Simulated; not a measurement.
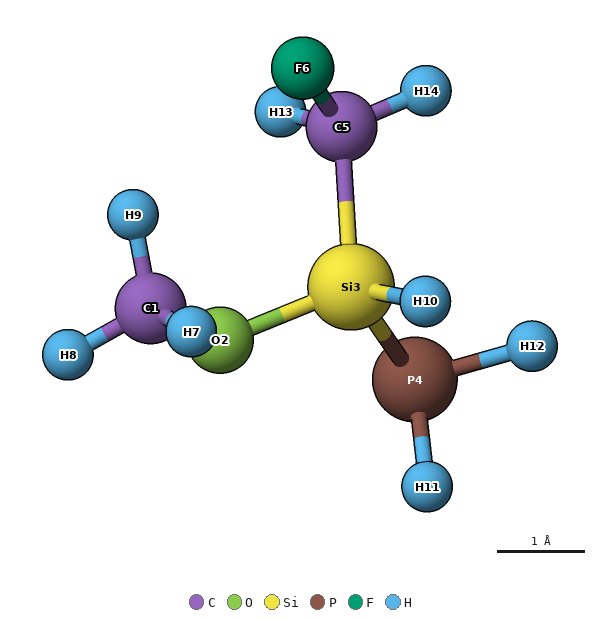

*The input geometry (ball-and-stick view, seen at a tilt; atoms are numbered from 1 in the order of the input).*

C₂H₈FOPSi: nudged elastic band

- system: C₂H₈FOPSi, SMILES CO[SiH](P)CF
- method: RKS PBE0-D4/def2-SVP

One setting was made poor on purpose. It belongs to a series of runs on one base structure; here: band between the two ends. Figures and captions count atoms from 1; the log counts them from 0 in places.

**The program's output**
```
Engine: dft, aarch64-unknown-linux-gnu
Functional definition: PBE0
  parameter a = 0.25
  parameter kappa = 0.804
  parameter beta = 0.06672455060314922
  exchange = (1 - a)*pbe_x(kappa = kappa, mu = beta*pi^2/3) + a*exact_x
  correlation = pbe_c(beta = beta)
1393 factors; integrals over basis functions are off by at most 3.2e-4 eV
mean field evaluation 1: about -24105.6231 eV, gradient 4.7e1 eV
mean field evaluation 2: about -24102.0616 eV, gradient 6.5e1 eV
mean field evaluation 4: about -24110.3028 eV, gradient 2.6e0 eV
mean field evaluation 8: about -24110.3414 eV, gradient 1.3e-1 eV
mean field evaluation 16: about -24110.3415 eV, gradient 2.6e-5 eV
mean field -24110.34147606 eV, -886.0387066689 hartree, gradient 2.6e-5 eV, S^2 0.000000; 0 other end points of the search recorded, 0 dependent functions left out
the calculation of the forces begins
reference -24110.34150453 eV, -886.0387077152 hartree; 33, 33 occupied and 99, 99 virtual orbitals, 1393 factors
1393 factors; integrals over basis functions are off by at most 9.0e-4 eV
mean field evaluation 32: about -24110.2938 eV, gradient 2.6e-5 eV
mean field -24110.29380704 eV, -886.0369548645 hartree, gradient 7.1e-6 eV, S^2 0.000000; 0 other end points of the search recorded, 0 dependent functions left out
[... from here on the field's lines of each further geometry are left out, up to the last ...]
NEB iter   1: max|band force component| = 2.231e0 eV/Å  barrier→ = 0.3680 eV  barrier← = 0.3215 eV  Δτ_max = 0.2000 Å  (238 SCF iters)
NEB iter   2: max|band force component| = 5.990e-1 eV/Å  barrier→ = 0.1547 eV  barrier← = 0.1082 eV  Δτ_max = 0.1104 Å  (195 SCF iters)
NEB iter   3: max|band force component| = 2.880e-1 eV/Å  barrier→ = 0.1291 eV  barrier← = 0.0827 eV  CI = image 4  Δτ_max = 0.0709 Å  (201 SCF iters)
NEB iter   4: max|band force component| = 1.258e-1 eV/Å  barrier→ = 0.1187 eV  barrier← = 0.0723 eV  CI = image 4  Δτ_max = 0.1205 Å  (201 SCF iters)
NEB iter   5: max|band force component| = 1.160e-1 eV/Å  barrier→ = 0.1173 eV  barrier← = 0.0709 eV  CI = image 4  Δτ_max = 0.0599 Å  (202 SCF iters)
NEB iter   6: max|band force component| = 7.353e-2 eV/Å  barrier→ = 0.1171 eV  barrier← = 0.0706 eV  CI = image 4  Δτ_max = 0.0507 Å  (201 SCF iters)
the calculation of the forces begins
reference -24110.28946125 eV, -886.0367951596 hartree; 33, 33 occupied and 99, 99 virtual orbitals, 1393 factors
1393 factors; integrals over basis functions are off by at most 5.1e-4 eV
mean field -24110.22292458 eV, -886.0343499822 hartree, gradient 2.7e-5 eV, S^2 0.000000; 1 other end points of the search recorded, 0 dependent functions left out
the calculation of the forces begins
reference -24110.22295304 eV, -886.0343510282 hartree; 33, 33 occupied and 99, 99 virtual orbitals, 1393 factors
NEB iter   7: max|band force component| = 3.844e-2 eV/Å  barrier→ = 0.1169 eV  barrier← = 0.0705 eV  CI = image 4  Δτ_max = 0.0000 Å  (379 SCF iters)
```

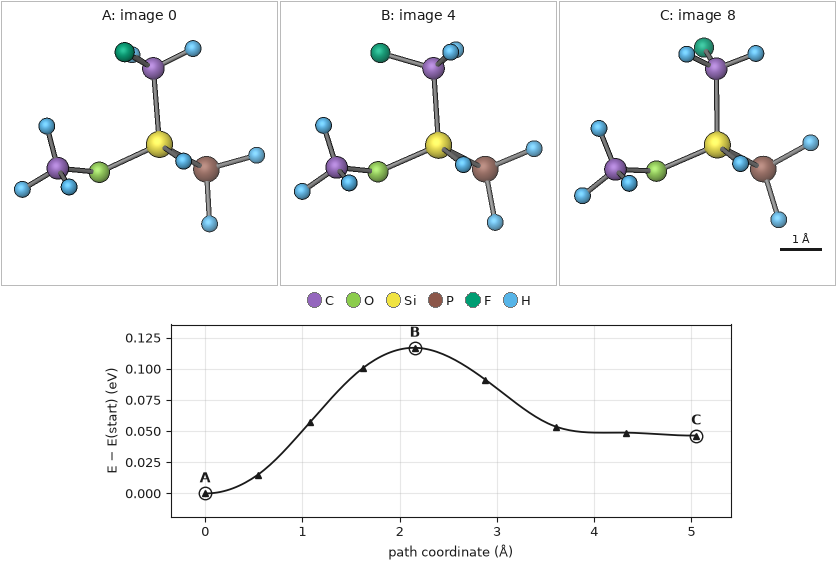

*Images of the last band (counted from 0; ball-and-stick, seen at a tilt) above the energy along the path; the line is a cubic interpolation that uses the forces.*

The highest image is number 4, 0.117 eV above the start and 0.070 eV above the end (the climbing image); the end lies 0.046 eV above the start. The path is 5.05 Å long. The band converged in 7 iterations.

```
Total energy: -24110.50407560 eV, -886.0446820917 hartree
Atom 0 at     0.301370    -1.562351     1.583735 Å, force    -0.010608    -0.004245     0.001298 eV/Å
Atom 1 at    -0.548894    -1.039910     0.593810 Å, force     0.014734    -0.001181    -0.002244 eV/Å
Atom 2 at    -0.057888     0.006024    -0.595409 Å, force    -0.000801     0.003252     0.003855 eV/Å
Atom 3 at    -1.876646     0.392113    -1.866810 Å, force     0.003660    -0.005097     0.003444 eV/Å
Atom 4 at     0.512628     1.664295     0.185927 Å, force    -0.003347     0.009077    -0.007596 eV/Å
Atom 5 at     0.417764     1.589689     1.562611 Å, force     0.001327    -0.002648     0.009427 eV/Å
Atom 6 at     1.168012    -2.090298     1.143826 Å, force    -0.000743    -0.000060     0.000637 eV/Å
Atom 7 at    -0.266878    -2.287729     2.184986 Å, force    -0.000038     0.000409    -0.000136 eV/Å
Atom 8 at     0.674963    -0.769577     2.251792 Å, force     0.000238     0.002453     0.000950 eV/Å
Atom 9 at     1.088711    -0.588514    -1.360188 Å, force    -0.001312     0.000048    -0.001380 eV/Å
Atom 10 at    -1.772868    -0.849407    -2.565840 Å, force    -0.001591     0.001402    -0.003352 eV/Å
Atom 11 at    -1.098426     1.097806    -2.840370 Å, force    -0.001262     0.003684     0.002717 eV/Å
Atom 12 at    -0.111741     2.507426    -0.161912 Å, force    -0.000138    -0.002756    -0.006072 eV/Å
Atom 13 at     1.556894     1.901231    -0.087260 Å, force    -0.000120    -0.004339    -0.001547 eV/Å
Dipole moment:     0.374399    -0.022004    -0.252343 e Å
this run last wrote the band of iteration 7 to [file]
```

**The last band as extended XYZ (Å, eV, eV/Å)**
```
14
Properties=species:S:1:pos:R:3:forces:R:3 image=0 energy=-24110.62097
C    -0.1446   -1.5068    1.6403    0.0040  -0.0113   0.0067
O    -0.7233   -0.9709    0.4773   -0.0011  -0.0017  -0.0010
Si    0.0805    0.0202   -0.5872    0.0028  -0.0036   0.0000
P    -1.3972    0.4324   -2.2408    0.0030  -0.0019  -0.0072
C     0.5156    1.6661    0.2504   -0.0060  -0.0011   0.0042
F     1.4266    1.4351    1.2697    0.0012  -0.0003  -0.0007
H     0.7042   -2.1748    1.4031   -0.0074   0.0065   0.0028
H    -0.9063   -2.0986    2.1703    0.0064   0.0070  -0.0027
H     0.2227   -0.7176    2.3186   -0.0006  -0.0027  -0.0020
H     1.3555   -0.6292   -1.0303   -0.0016   0.0008  -0.0016
H    -1.3285   -0.9069   -2.7323   -0.0014   0.0035   0.0009
H    -0.3762    0.9008   -3.1275   -0.0016   0.0013   0.0036
H    -0.3915    2.1289    0.6793    0.0001   0.0025  -0.0013
H     0.9493    2.3918   -0.4619    0.0022   0.0010  -0.0018
14
Properties=species:S:1:pos:R:3:forces:R:3 image=1 energy=-24110.60610
C    -0.0401   -1.5416    1.6419   -0.0173   0.0132  -0.0270
O    -0.7095   -0.9442    0.5586   -0.0026  -0.0138   0.0093
Si    0.0318    0.0213   -0.5703    0.0142   0.0103   0.0066
P    -1.5202    0.4219   -2.1576    0.0004  -0.0048   0.0011
C     0.5147    1.6855    0.2087    0.0012  -0.0036   0.0100
F     1.2295    1.4469    1.3727    0.0304   0.0003  -0.0191
H     0.8385   -2.1242    1.3083   -0.0026  -0.0015   0.0064
H    -0.7344   -2.2298    2.1466   -0.0059   0.0008   0.0027
H     0.3052   -0.7886    2.3691   -0.0024   0.0026   0.0061
H     1.2769   -0.6535   -1.0606   -0.0001  -0.0018   0.0003
H    -1.4050   -0.8844   -2.7229    0.0071  -0.0022  -0.0030
H    -0.5535    0.9868   -3.0488    0.0058   0.0008  -0.0034
H    -0.3837    2.2794    0.4548   -0.0037  -0.0110   0.0284
H     1.1369    2.2953   -0.4718   -0.0244   0.0107  -0.0185
14
Properties=species:S:1:pos:R:3:forces:R:3 image=2 energy=-24110.56367
C     0.0753   -1.5622    1.6305   -0.0289   0.0117  -0.0292
O    -0.6632   -0.9603    0.5947    0.0000  -0.0120   0.0134
Si    0.0013    0.0163   -0.5702    0.0230   0.0104   0.0158
P    -1.6388    0.4117   -2.0666    0.0024  -0.0072  -0.0009
C     0.5084    1.6900    0.1915   -0.0150   0.0040  -0.0072
F     0.9648    1.4884    1.4830    0.0584  -0.0075  -0.0072
H     0.9474   -2.1195    1.2405   -0.0046  -0.0008   0.0043
H    -0.5767   -2.2748    2.1569   -0.0079  -0.0025   0.0010
H     0.4390   -0.8128    2.3512   -0.0028   0.0003   0.0114
H     1.2189   -0.6498   -1.1384   -0.0004  -0.0076   0.0040
H    -1.5128   -0.8657   -2.6922    0.0126  -0.0016  -0.0045
H    -0.7364    1.0442   -2.9801    0.0086   0.0033  -0.0017
H    -0.3488    2.3861    0.2214   -0.0165  -0.0091   0.0390
H     1.3086    2.1792   -0.3934   -0.0288   0.0185  -0.0381
14
Properties=species:S:1:pos:R:3:forces:R:3 image=3 energy=-24110.52049
C     0.1915   -1.5687    1.6100   -0.0194   0.0005  -0.0129
O    -0.6068   -0.9979    0.6020    0.0041  -0.0016   0.0112
Si   -0.0269    0.0105   -0.5798    0.0090   0.0046   0.0105
P    -1.7574    0.4008   -1.9699    0.0045  -0.0080   0.0005
C     0.5055    1.6837    0.1867   -0.0117   0.0039  -0.0173
F     0.6846    1.5388    1.5502    0.0393  -0.0058   0.0085
H     1.0565   -2.1138    1.1880   -0.0040  -0.0015   0.0012
H    -0.4200   -2.2877    2.1751   -0.0056  -0.0024  -0.0002
H     0.5687   -0.8016    2.3047   -0.0008  -0.0013   0.0074
H     1.1586   -0.6259   -1.2440    0.0003  -0.0065   0.0043
H    -1.6386   -0.8556   -2.6387    0.0091   0.0015  -0.0056
H    -0.9171    1.0773   -2.9113    0.0053   0.0046  -0.0006
H    -0.2604    2.4611    0.0135   -0.0176  -0.0027   0.0214
H     1.4488    2.0499   -0.2577   -0.0126   0.0147  -0.0284
14
Properties=species:S:1:pos:R:3:forces:R:3 image=5 energy=-24110.52962
C     0.4124   -1.5389    1.5535   -0.0114  -0.0038  -0.0072
O    -0.4649   -1.1142    0.5425    0.0251  -0.0212   0.0002
Si   -0.0851   -0.0042   -0.6290   -0.0049   0.0231  -0.0036
P    -2.0080    0.3907   -1.7325    0.0046  -0.0017   0.0018
C     0.5370    1.6122    0.1883   -0.0021   0.0024  -0.0061
F     0.1062    1.6645    1.4999   -0.0270   0.0038   0.0031
H     1.3186   -2.0183    1.1388    0.0049   0.0048   0.0021
H    -0.1066   -2.2828    2.1765    0.0032   0.0034   0.0006
H     0.7193   -0.6999    2.2000    0.0001   0.0074   0.0038
H     1.0079   -0.5169   -1.5205   -0.0001   0.0059  -0.0103
H    -1.9364   -0.8304   -2.4717   -0.0087   0.0018   0.0085
H    -1.3155    1.1313   -2.7446   -0.0093   0.0017   0.0048
H     0.1615    2.5061   -0.3429    0.0241  -0.0053  -0.0241
H     1.6405    1.6716    0.1706    0.0016  -0.0223   0.0263
14
Properties=species:S:1:pos:R:3:forces:R:3 image=6 energy=-24110.56726
C     0.5070   -1.5091    1.5160   -0.0114  -0.0131   0.0020
O    -0.3740   -1.1957    0.4697    0.0303  -0.0197   0.0038
Si   -0.1072   -0.0158   -0.6671   -0.0129   0.0108   0.0197
P    -2.1253    0.4015   -1.5754    0.0364   0.0012  -0.0053
C     0.5699    1.5476    0.1815   -0.0026   0.0266   0.0185
F    -0.1113    1.7708    1.3630   -0.0057  -0.0017  -0.0113
H     1.4815   -1.8766    1.1441    0.0014   0.0064  -0.0003
H     0.0577   -2.3082    2.1248    0.0001   0.0017  -0.0025
H     0.6841   -0.6386    2.1713   -0.0039   0.0040   0.0010
H     0.9271   -0.4408   -1.6672   -0.0093   0.0011  -0.0201
H    -2.1158   -0.8048   -2.3428   -0.0027   0.0064   0.0103
H    -1.5283    1.1653   -2.6300   -0.0234   0.0014  -0.0080
H     0.4738    2.4399   -0.4645    0.0173  -0.0124  -0.0200
H     1.6476    1.4354    0.4055   -0.0137  -0.0129   0.0120
14
Properties=species:S:1:pos:R:3:forces:R:3 image=7 energy=-24110.57216
C     0.6030   -1.5824    1.4710   -0.0080  -0.0084  -0.0028
O    -0.3712   -1.1629    0.5560   -0.0029  -0.0085   0.0056
Si   -0.1465    0.0004   -0.6091    0.0123   0.0306   0.0013
P    -2.2010    0.3995   -1.4355    0.0206  -0.0140  -0.0037
C     0.5512    1.5990    0.1392    0.0029   0.0055   0.0117
F    -0.3012    2.0973    1.1023    0.0019  -0.0007  -0.0021
H     1.5289   -1.9242    0.9713    0.0004   0.0039  -0.0007
H     0.2014   -2.4274    2.0504    0.0029  -0.0002   0.0002
H     0.8688   -0.7803    2.1832   -0.0008   0.0003   0.0001
H     0.8635   -0.4545   -1.6226   -0.0078  -0.0074  -0.0059
H    -2.1851   -0.7834   -2.2381   -0.0150   0.0033  -0.0017
H    -1.6741    1.2129   -2.4897    0.0019  -0.0034   0.0043
H     0.7071    2.3640   -0.6448   -0.0034  -0.0046  -0.0060
H     1.5423    1.4128    0.5954   -0.0049   0.0036  -0.0001
14
Properties=species:S:1:pos:R:3:forces:R:3 image=8 energy=-24110.57450
C     0.1656   -1.5264    1.7200    0.0006  -0.0022   0.0051
O    -0.6219   -0.9655    0.7074    0.0015   0.0016  -0.0051
Si   -0.0418   -0.0399   -0.5466    0.0058  -0.0067  -0.0016
P    -1.8218    0.3581   -1.8613   -0.0009   0.0090   0.0007
C     0.6322    1.6370    0.0343    0.0040  -0.0040   0.0007
F    -0.3957    2.4560    0.4510   -0.0115   0.0045   0.0044
H     1.0259   -2.0921    1.3154    0.0001   0.0004   0.0000
H    -0.4532   -2.2234    2.3052    0.0012   0.0011  -0.0015
H     0.5561   -0.7591    2.4136   -0.0019  -0.0012  -0.0023
H     1.1049   -0.7541   -1.2037   -0.0037   0.0021   0.0044
H    -1.6709   -0.8641   -2.5870    0.0003  -0.0013   0.0024
H    -1.0278    1.1013   -2.7917    0.0007  -0.0032  -0.0006
H     1.1801    2.1311   -0.7902    0.0024   0.0013  -0.0074
H     1.3552    1.5119    0.8624    0.0015  -0.0014   0.0008
```

The run was set up as follows.

**The input**
```yaml
crystal:
  periodic: [false, false, false]
  atoms:
    - { symbol: C, position_ang: [-0.144554, -1.506829, 1.640272] }
    - { symbol: O, position_ang: [-0.723254, -0.970883, 0.47733] }
    - { symbol: Si, position_ang: [0.080488, 0.020233, -0.587166] }
    - { symbol: P, position_ang: [-1.397167, 0.432433, -2.240809] }
    - { symbol: C, position_ang: [0.51556, 1.666097, 0.250351] }
    - { symbol: F, position_ang: [1.42665, 1.435119, 1.269709] }
    - { symbol: H, position_ang: [0.704165, -2.174752, 1.403137] }
    - { symbol: H, position_ang: [-0.906251, -2.098575, 2.170274] }
    - { symbol: H, position_ang: [0.222745, -0.717603, 2.318551] }
    - { symbol: H, position_ang: [1.355531, -0.629157, -1.03031] }
    - { symbol: H, position_ang: [-1.328454, -0.906879, -2.73231] }
    - { symbol: H, position_ang: [-0.376236, 0.90084, -3.127548] }
    - { symbol: H, position_ang: [-0.391524, 2.128942, 0.679346] }
    - { symbol: H, position_ang: [0.949302, 2.391813, -0.461929] }
basis:
  gaussian: { orbitals: def2-SVP }
hamiltonian:
  xc: pbe0
  dispersion: d4
neb:
  order_check: false
  images: 7
  f_tol: 0.05
  max_iterations: 10
  initial_path: idpp
  final_atoms:
    - { symbol: C, position_ang: [-0.05955813, -1.57598899, 1.68192232] }
    - { symbol: O, position_ang: [-0.70413262, -0.98987431, 0.58597663] }
    - { symbol: Si, position_ang: [0.03535357, -0.02370731, -0.54782528] }
    - { symbol: P, position_ang: [-1.54838544, 0.40256349, -2.0858184] }
    - { symbol: C, position_ang: [0.60481245, 1.63908453, 0.16939296] }
    - { symbol: F, position_ang: [-0.47937857, 2.43901189, 0.46210022] }
    - { symbol: H, position_ang: [0.85443719, -2.12411901, 1.38507725] }
    - { symbol: H, position_ang: [-0.74664973, -2.29396281, 2.1548655] }
    - { symbol: H, position_ang: [0.22279089, -0.8274342, 2.44493297] }
    - { symbol: H, position_ang: [1.26954909, -0.71101086, -1.0588489] }
    - { symbol: H, position_ang: [-1.28546062, -0.79647891, -2.81823588] }
    - { symbol: H, position_ang: [-0.64023171, 1.17801766, -2.87471903] }
    - { symbol: H, position_ang: [1.25706986, 2.16094234, -0.55618156] }
    - { symbol: H, position_ang: [1.20678477, 1.49375549, 1.08625919] }
```

Command:
```bash
dft run input.yaml --threads 2 --pin off --max-ram 3072MiB --backend cpu --events-out ev --progress --plain --runs-dir out
```

**Results in brief**

```csv
quantity,value
outcome,converged
"highest image above the start",0.117 eV
"highest image above the end",0.070 eV
hardware,"2 threads of Arm Neoverse V1, 24 GiB of memory available, shared host"
wall time,4.4 min (CPU time 8.6 min)
peak memory,0.34 GiB
```

**Notes**

A deliberately poor setting: few iterations. Whether the highest image is a saddle point, and of what order, was not checked.
